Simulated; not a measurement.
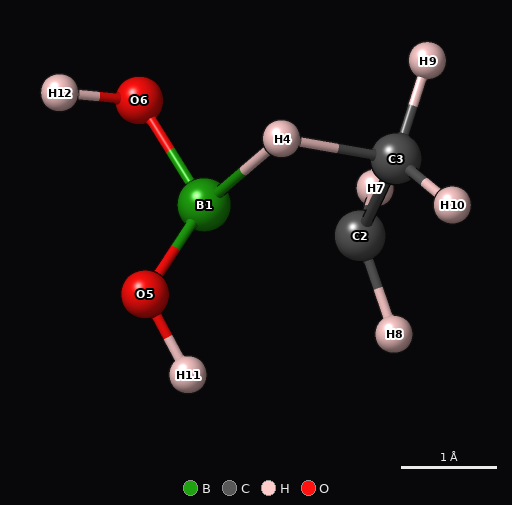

Starting structure of C2H7BO2 (coarse preliminary run). Style: ball-and-stick. Shown face on.

The reaction that was planned forms B1–H4 and breaks B1–C2, C3–H4 (atoms numbered from 1 in input order).

The calculation used RKS PBE0-D4/def2-SVP.

The input:
```yaml
crystal:
  periodic: [false, false, false]
  atoms:
    - {symbol: B, position_ang: [-0.647638, -0.318536, 0.465083]}
    - {symbol: C, position_ang: [1.096628, -0.522539, -0.096459]}
    - {symbol: C, position_ang: [0.636371, 0.660549, -0.917219]}
    - {symbol: H, position_ang: [-0.655429, 0.885018, -0.475021]}
    - {symbol: O, position_ang: [-0.954252, 0.349435, 1.634917]}
    - {symbol: O, position_ang: [-1.590420, -1.074374, -0.185280]}
    - {symbol: H, position_ang: [1.285618, -1.437999, -0.665890]}
    - {symbol: H, position_ang: [1.884051, -0.302465, 0.633856]}
    - {symbol: H, position_ang: [0.464789, 0.487178, -1.987690]}
    - {symbol: H, position_ang: [1.108415, 1.635962, -0.735669]}
    - {symbol: H, position_ang: [-0.165197, 0.531389, 2.149832]}
    - {symbol: H, position_ang: [-2.462835, -0.893517, 0.179540]}
basis:
  gaussian: {orbitals: def2-SVP}
hamiltonian: {xc: pbe0, dispersion: d4}
saddle:
  f_tol: 0.04
  max_steps: 70
  order_check: false
  mode_guess:
    - [-0.9511, 0.8987, -0.3110]
    - [0.9460, -0.1106, -0.3046]
    - [0.9336, -0.1622, -0.3196]
    - [-0.9285, -0.6258, 0.9351]
    - [0.0000, 0.0000, 0.0000]
    - [0.0000, 0.0000, 0.0000]
    - [0.0000, 0.0000, 0.0000]
    - [0.0000, 0.0000, 0.0000]
    - [0.0000, 0.0000, 0.0000]
    - [0.0000, 0.0000, 0.0000]
    - [0.0000, 0.0000, 0.0000]
    - [0.0000, 0.0000, 0.0000]
```

Question: What does the optimiser find from here?

Answer: The search converged after 24 steps with a largest force component of 0.0041 eV/Å and a curvature of −7.00 eV/Å² along the mode that it followed. The largest move after the best rigid fit is that of H11, 0.63 Å. Largest moves by element: H 0.63 Å, O 0.49 Å, B 0.42 Å, C 0.13 Å. Some distances before and after: C3–H4 1.384 → 1.733 Å, B1–H4 1.527 → 1.271 Å, B1–C3 2.126 → 1.891 Å, C2–C3 1.512 → 1.381 Å. Among the angles between lasting bonds that change: H7–C2–H8 113.0° → 118.5°, C3–C2–H7 115.1° → 120.4°, H9–C3–H10 111.6° → 115.7°. Among other motions, groups turn about B1–O5 by about 95°, B1–O6 by about 50°. The run took about 6 core-minutes on a shared host.

Final geometry:

```xyz
12

B    -0.5898    0.0590    0.2922
C     1.1338   -0.4581   -0.1519
C     0.7226    0.5796   -0.9658
H    -0.8863    1.0144   -0.4916
O    -0.5619    0.6354    1.5845
O    -1.3279   -1.1206   -0.0020
H     1.0384   -1.4914   -0.4854
H     1.7497   -0.2494    0.7235
H     0.3393    0.3856   -1.9705
H     1.0342    1.6085   -0.7686
H    -0.3852   -0.0486    2.2374
H    -2.2668   -0.9144   -0.0018
```

After the run, drawn alike:

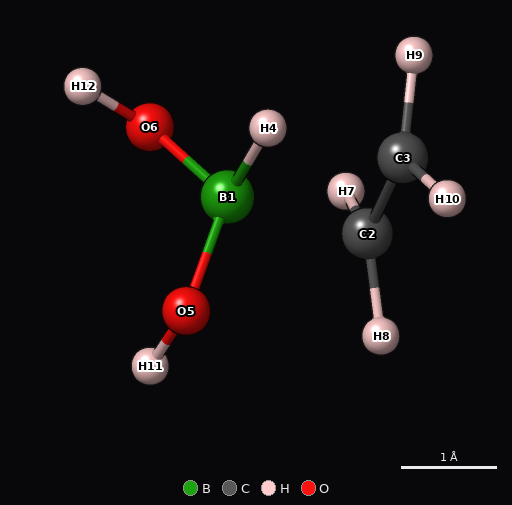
